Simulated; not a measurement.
**HgSe3: one candidate structure**

Where does HgSe3 go from the start given, Cu3Pd type (P4/mmm, No. 123)?

Method: DFT PBE, scalar-relativistic, plane waves, PAW.

### 1 The starting structure

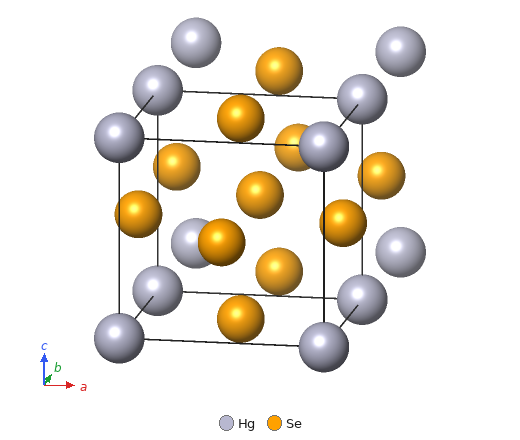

Start, viewed slightly off an axis; mercury light grey, selenium orange. 1×2×1 cells are drawn. Atoms on the faces are drawn again on the opposite ones.

Coordinates:

```cif
data_structure
_symmetry_space_group_name_H-M 'P 1'
_symmetry_Int_Tables_number 1
_cell_length_a 4.6404
_cell_length_b 4.6404
_cell_length_c 4.5927
_cell_angle_alpha 90.000
_cell_angle_beta 90.000
_cell_angle_gamma 90.000
_cell_volume 98.90
loop_
_atom_site_label
_atom_site_type_symbol
_atom_site_fract_x
_atom_site_fract_y
_atom_site_fract_z
_atom_site_occupancy
Hg1 Hg 0.00000 0.00000 0.00000 1
Se1 Se 0.00000 0.50000 0.50000 1
Se2 Se 0.50000 0.00000 0.50000 1
Se3 Se 0.50000 0.50000 0.00000 1
```

### 2 Probe: one point at the start

File input.yaml:

```yaml
crystal:
  lattice:
    - [4.6403844036, 0.0, 0.0]
    - [0.0, 4.6403844036, 0.0]
    - [0.0, 0.0, 4.5926877286]
  atoms:
    - { symbol: Hg, position: [0.0, 0.0, 0.0] }
    - { symbol: Se, position: [0.0, 0.5, 0.5] }
    - { symbol: Se, position: [0.5, 0.0, 0.5] }
    - { symbol: Se, position: [0.5, 0.5, 0.0] }
basis:
  ecutwfc: 420
kpoints:
  mp_grid: { grid: [4, 4, 4] }
hamiltonian:
  xc: pbe
scf:
  occupations: { method: gaussian, width: 0.1 }
  lower_state_search: "off"
output:
  forces: true
  stress: true
  eigenvalues: true
```

The run is started by

```bash
$ dft run input.yaml --threads 1 --pin off --max-ram 2560MiB --backend cpu --events-out ev --progress --plain --runs-dir out
```

The log of the run, cut to the lines that bear on the results:

```text
Warning: RAYON_NUM_THREADS=1 ignored (pool sized by the plan → 1); use --threads N
[...]
Pseudopotentials: kind: paw
Pseudopotential: Hg, paw, valence charge 20, recommended cutoff 420 eV (normal), Hg.paw
Pseudopotential: Se, paw, valence charge 16, recommended cutoff 420 eV (normal), Se.paw
Functional definition: PBE
[...]
Crystal: 4 atoms, lattice volume = 98.895 Å³
Basis set: ecut = 420 eV, 1935 PW (Γ), exchange–correlation on 64×64×64 points (8 copies of the dense FFT grid, shifted against one another)
Bands: 41, of which v1, the nominal top of the filled ones, is band 34 counted from 1 (33 counted from 0)
Symmetry: 16 space group operations
Space group: P4/mmm (ITA 123), of the structure as read, at distance tolerance 4.6e-5 Å
[...]
SCF converged after 6 iterations
Free energy (F): -30218.141519 eV
[...]
E sigma→0 (E₀):  -30218.133245 eV
Entropy (-TS):   -0.016548 eV (-4.137 meV/atom)
Fermi energy:    9.422566 eV
[...]
--- Forces (eV/Å), atoms counted from 1 ---
  atom   1  Hg    -0.00000000     0.00000000     0.00000000
  atom   2  Se     0.00000000     0.00000000     0.00000000
  atom   3  Se    -0.00000000    -0.00000000     0.00000000
  atom   4  Se     0.00000000     0.00000000     0.00000000
[...]
--- Stress (GPa, compression-positive) ---
       -4.564960       0.000000       0.000000
        0.000000      -4.564960       0.000000
        0.000000       0.000000      -4.913887
  P = ⅓ Tr σ = -4.6813 GPa (-46.813 kbar)
--- Band table (eV; the first three rows and the last of 18) ---
[...]
```

It took 3.9 s on 1 thread of Arm Neoverse V1, shared host; peak memory 0.36 GiB.

The probe gives pressure -4.7 GPa, largest force 0.00 eV/Å, gap on this mesh none (metal). Stress or forces are large, so a loose relaxation on a coarse mesh comes first.

(Part 1 of 4 ends here.)
